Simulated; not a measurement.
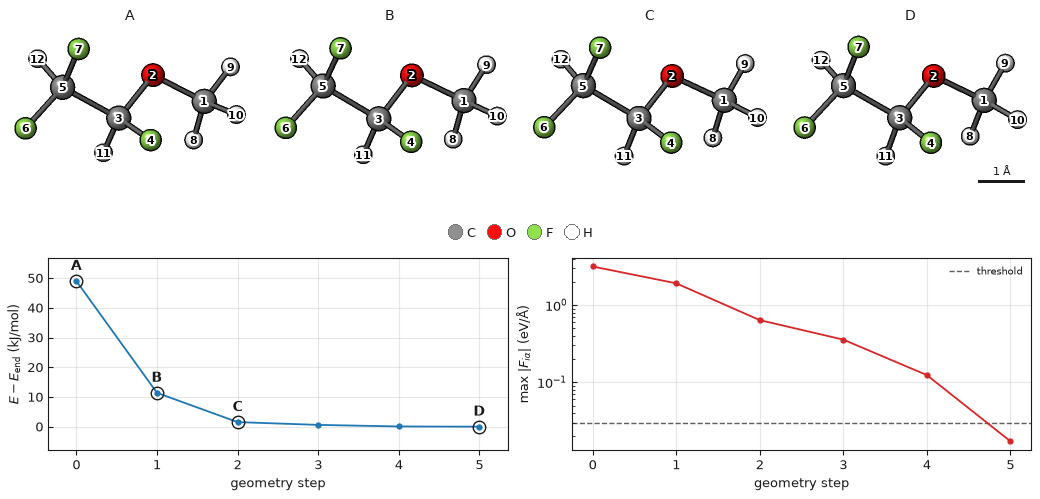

Frames of a relaxation of C3H5F3O (coarse preliminary run), marked on the history of the run. A ball-and-stick model, seen at a tilt.

The start comes from a force field.

Method: RKS PBE-D4/def2-SVP. Settings: force threshold 0.03 eV/Å; at most 200 steps.

> What happens along the run?

After 5 geometry steps the energy has fallen by 49.0 kJ/mol. Largest force component: 3.2 eV/Å at the start, 0.017 eV/Å at the end. The atom that moves furthest after the best rigid fit is F4 (0.19 Å). Largest moves by element: F 0.19 Å, H 0.17 Å, O 0.16 Å, C 0.07 Å. Some distances before and after: C3–F4 1.281 → 1.387 Å, O2–C3 1.440 → 1.373 Å, C1–H8 1.052 → 1.115 Å, C1–H10 1.155 → 1.111 Å. Among the angles between lasting bonds that change: H9–C1–H10 103.2° → 109.3°, F4–C3–H11 111.6° → 106.6°, H8–C1–H9 113.9° → 109.1°. From step 0 to 1: H9 moves most (0.10 Å), energy −37.6 kJ/mol. From step 1 to 2: H8 moves most (0.07 Å), energy −9.84 kJ/mol. From step 2 to 5: H8 moves most (0.07 Å), energy −1.54 kJ/mol.

| step | E − E(0), kJ/mol | largest force component, eV/Å |
| --- | --- | --- |
| 0 | 0.00 | 3.1646 |
| 1 | -37.62 | 1.9157 |
| 2 | -47.46 | 0.6389 |
| 3 | -48.40 | 0.3571 |
| 4 | -48.92 | 0.1241 |
| 5 | -49.00 | 0.0172 |

A run of the calculation behind this (12 atoms in its input) took 5.5 s of wall time on 8 threads of Arm Neoverse V2. Launch command: `dft run in.yaml --threads 8 --pin off --events-out ev --progress --plain --max-ram 18278MiB`. The host was shared, and the program was a development build.
